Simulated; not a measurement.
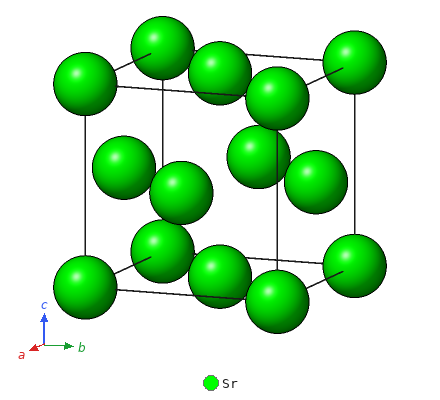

Sr (Fm-3m, No. 225): the geometry given to an electronic-structure calculation, possibly off equilibrium.

```cif
data_structure
_symmetry_space_group_name_H-M 'P 1'
_symmetry_Int_Tables_number 1
_cell_length_a 6.0179
_cell_length_b 6.0179
_cell_length_c 6.0179
_cell_angle_alpha 90.000
_cell_angle_beta 90.000
_cell_angle_gamma 90.000
_cell_volume 217.94
loop_
_atom_site_label
_atom_site_type_symbol
_atom_site_fract_x
_atom_site_fract_y
_atom_site_fract_z
_atom_site_occupancy
Sr1 Sr 0.00000 0.00000 0.00000 1
Sr2 Sr 0.00000 0.50000 0.50000 1
Sr3 Sr 0.50000 0.00000 0.50000 1
Sr4 Sr 0.50000 0.50000 0.00000 1
```

Question: What will a Z-contrast image along [210] show? Simulation: incoherent imaging, intensity Z^1.7 per atom, probe width 0.62 Å, thin sample. Shot noise was added.

Answer: The columns repeat on a rectangular net of 1.35 × 3.01 Å (plane group p2mm). All columns are alike (Sr). The shortest distance between visible columns is 1.35 Å in projection. Along the beam the structure repeats every 13.46 Å (by the cell; the image doesn't show it).

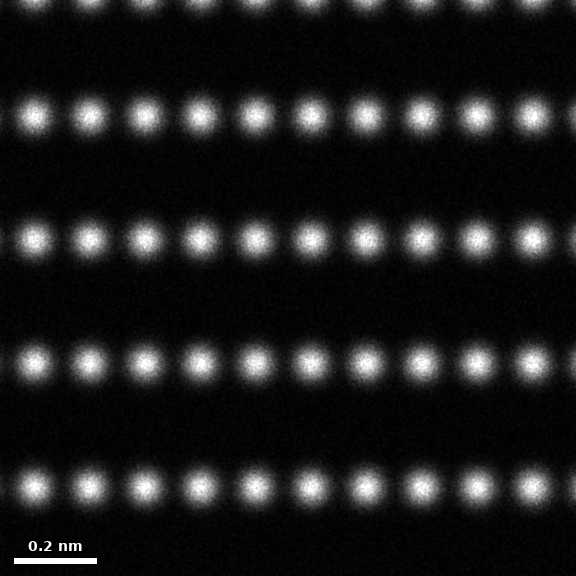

The simulated image.

Time and hardware: a run of the PBE single point with spin-orbit coupling behind this needed 36 s on 4 threads (processor not recorded). The program was a development build.
